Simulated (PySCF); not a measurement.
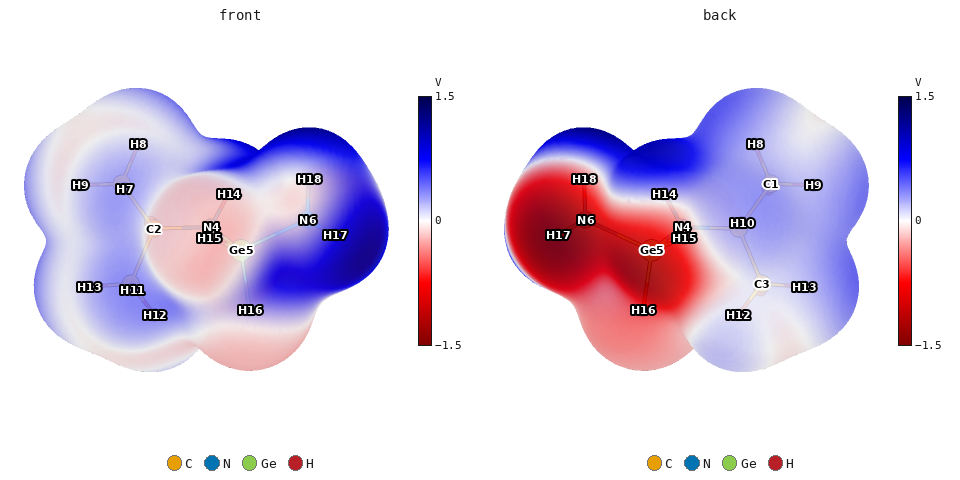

C3H12GeN2 (SMILES CC(C)[NH][GeH2][NH2]). The electrostatic potential painted on the density surface at 0.001 e/bohr³, seen from the front and from behind; red is negative and blue positive.

Geometry: GFN2-xTB.

All numbers below come from CAM-B3LYP/def2-SVPD, SCF density, gas phase in PySCF 2.14.0.

```xyz
18

C    -1.3261    1.2231    1.0604
C    -1.0668    0.5470   -0.2889
C    -1.7472   -0.8128   -0.3465
N     0.3484    0.3882   -0.5647
Ge    1.4566   -0.8534    0.1417
N     3.1043   -0.1963   -0.2304
H    -0.9153    0.6094    1.8606
H    -0.8494    2.2011    1.0912
H    -2.3930    1.3523    1.2270
H    -1.4871    1.1836   -1.0822
H    -1.3651   -1.4479    0.4518
H    -1.5328   -1.2881   -1.3002
H    -2.8233   -0.7084   -0.2331
H     0.7932    1.2852   -0.7006
H     1.2249   -1.1503    1.6248
H     1.3320   -2.1469   -0.6118
H     3.8728   -0.8438   -0.1360
H     3.3651    0.6643    0.2311
```

### Which sites attract a positive test charge, and which a negative one?

A positive charge is drawn to the negative regions and a negative charge to the positive ones. The most negative region (about −1.4 V) lies over N6, the most positive (about +1.2 V) over H17 and H18. N6 is a likely acceptor of a hydrogen bond.

The TDDFT CAM-B3LYP/def2-SVPD run behind this (18 atoms in its input) took 60 s of wall time on one thread of Intel Xeon Platinum 8488C, with a peak memory of 1.1 GiB. The host was shared with other jobs, which can slow a run.
